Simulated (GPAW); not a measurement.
# Deformation density of TiPt₃

TiPt₃ (space group Pm3̄m, No. 221), with a = 3.946 Å. The map shows the electron density less that of free, spherical, neutral atoms set at the same places, in a plane through a Pt atom and its nearest neighbour. It comes from a density by PBE in GPAW (a 450 eV cutoff and 6 × 6 × 6 k-points). The cell and the atoms were relaxed with PBE first. Red marks more electrons than in the free atoms, blue fewer; grey discs hide the 0.65 Å about each nucleus in or near the plane.

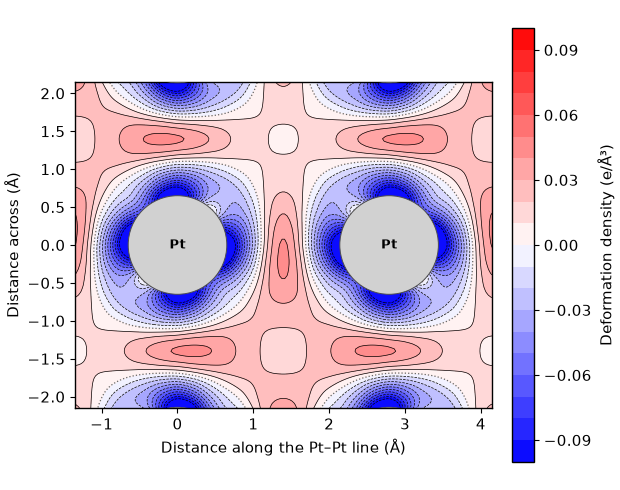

The two atoms are 2.79 Å apart, and the deformation density between them is highest about halfway, at 0.049 e/Å³. There is no strong ridge between the nuclei, as is usual for metals, whose bonding electrons are spread over the whole crystal. In the whole cell, more than half an ångström from the nuclei, the deformation density runs from −0.204 to 0.069 e/Å³. The structure is taken as given: this run doesn't tell whether it is the form that the compound takes at room conditions.

Unless a measurement is named, the values are calculated.

The run (GPAW, SCF and density, PBE, TiPt3, 4 atoms, k-mesh 6×6×6, cutoff 450 eV) took 18 s on 4 MPI ranks of Arm Neoverse N1, shared host.
